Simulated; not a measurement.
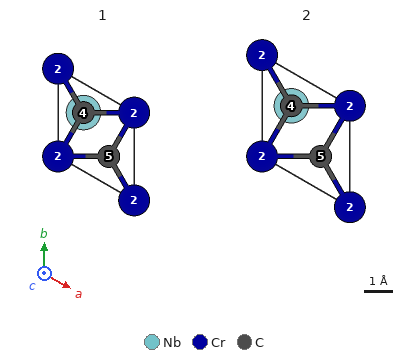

Two geometries of crystalline NbCrC3 (a generated structure, set up in P-6m2) (coarse preliminary run), drawn at one scale. One is the start of a relaxation, the other its converged end. A ball-and-stick model of the cell of the calculation, seen along the c axis.

These are results of DFT PBE, scalar-relativistic, plane waves, PAW, not measurements. Set-up: plane-wave cutoff 420 eV; k-point mesh 6 × 6 × 4; occupations gaussian; smearing width 0.1 eV; collinear spin; cell and atoms relaxed; force threshold 0.04 eV/Å; at most 70 steps.

Which of the two is the end point?

Answer. Structure 2 is the relaxed one. Over 7 accepted moves (9 points after the start) the energy falls by 4.643 eV per cell of the calculation. All forces vanish by symmetry, so only the cell relaxes. The pressure goes from 113.30 to −0.25 GPa. At 2 points the geometry stayed and the basis and grid were re-selected for the new cell (energy shift of 0.144 eV per cell of the calculation at most each time). The atoms keep their places relative to the cell (all moves are under 0.005 Å). The drawn cell changes as follows: a = b 3.201 → 3.697 Å (+15.5 %), c 4.457 → 4.221 Å (−5.3 %); the volume changes by +26.3 %. Some distances before and after: Nb–Nb 3.201 → 3.697 Å, C–Nb 1.848 → 2.134 Å, C–Cr 1.848 → 2.134 Å, C–Nb 2.228 → 2.110 Å. The space group stays P-6m2 (No. 187). The program noted that the starting moments weren't kept. The run may lie on a higher electronic state than the lowest, so the end point isn't shown to be the ground-state structure. Cost: 24 s on 1 thread of AMD EPYC 9R45 96-Core Processor (Zen 5), with other jobs on the host, peak memory 0.43 GiB.
